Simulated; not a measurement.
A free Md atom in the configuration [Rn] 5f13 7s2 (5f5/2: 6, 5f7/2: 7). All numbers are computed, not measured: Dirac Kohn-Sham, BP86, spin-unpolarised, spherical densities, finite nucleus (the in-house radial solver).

```
Z 101
configuration [Rn] 5f13 7s2
relativity Dirac
functional b88,p86
spin unpolarised
j_filling energy
nucleus finite rms 5.8921 fm
c 137.035999084
```

Wanted: the radial probability densities P² (large components) of 5d5/2 and 5f5/2.

5d5/2: outer maximum at 0.677 bohr, ⟨r⟩ = 0.742 bohr, 2 nodes, eigenvalue −134.8 eV; 5f5/2: outer maximum at 0.797 bohr, ⟨r⟩ = 1.07 bohr, 1 node, eigenvalue −6.53 eV.

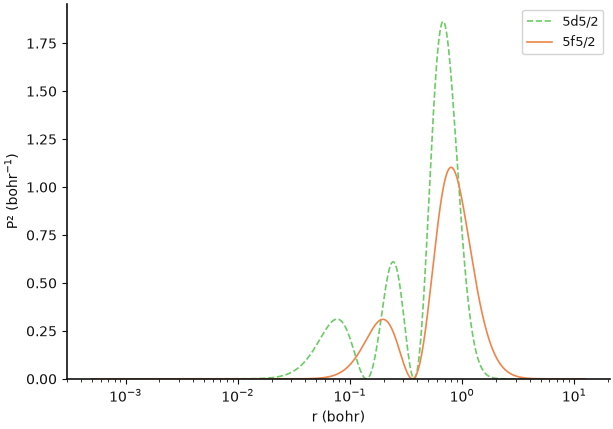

Run time: the run behind this needed 0.2 s on one thread (processor not recorded).
